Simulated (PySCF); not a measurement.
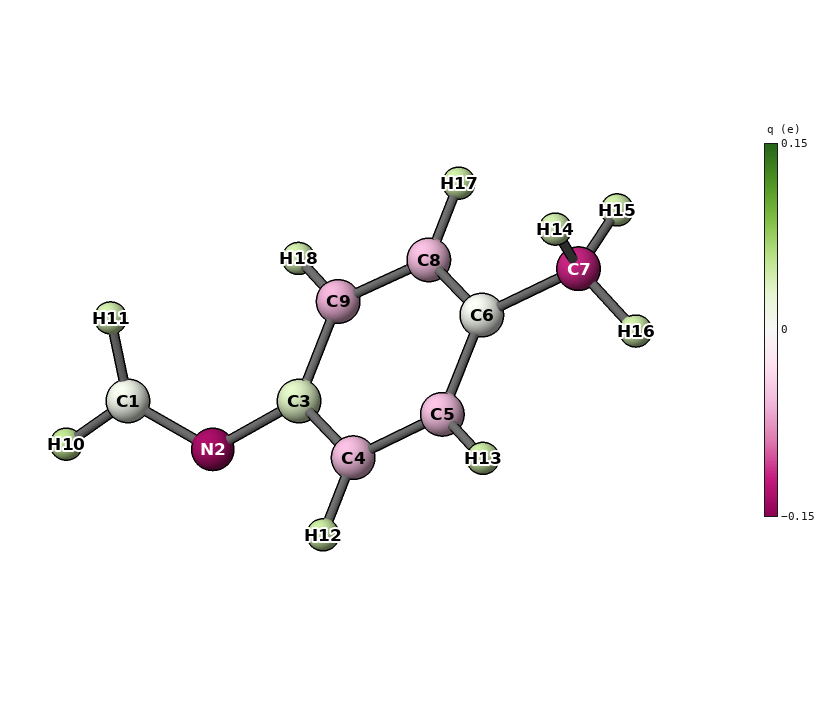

Atoms are coloured by their Hirshfeld charges. The computed structure is the end point of a GFN2-xTB optimisation. No frequency run is at hand to confirm it as a minimum. Method: PBE0/pcSseg-1, gas phase (PySCF 2.14.0).

Which atom carries the highest charge (most positive or least negative)?

Answer. H10, H12, H13, H14, H15, H16, H17 (0.05 e).

And the lowest?

Answer. N2 (−0.13 e).

Give the Hirshfeld charges atom by atom.

```json
{"atom": "C1", "value (e)": "0.01"}
{"atom": "N2", "value (e)": "−0.13"}
{"atom": "C3", "value (e)": "0.04"}
{"atom": "C4", "value (e)": "−0.06"}
{"atom": "C5", "value (e)": "−0.05"}
{"atom": "C6", "value (e)": "0.01"}
{"atom": "C7", "value (e)": "−0.12"}
{"atom": "C8", "value (e)": "−0.06"}
{"atom": "C9", "value (e)": "−0.06"}
{"atom": "H10", "value (e)": "0.05"}
{"atom": "H11", "value (e)": "0.04"}
{"atom": "H12", "value (e)": "0.05"}
{"atom": "H13", "value (e)": "0.05"}
{"atom": "H14", "value (e)": "0.05"}
{"atom": "H15", "value (e)": "0.05"}
{"atom": "H16", "value (e)": "0.05"}
{"atom": "H17", "value (e)": "0.05"}
{"atom": "H18", "value (e)": "0.04"}
```

Run time: the PBE0/pcSseg-1 NMR shielding run behind this (18 atoms in its input) needed 83 s of wall time on one thread (processor not recorded).
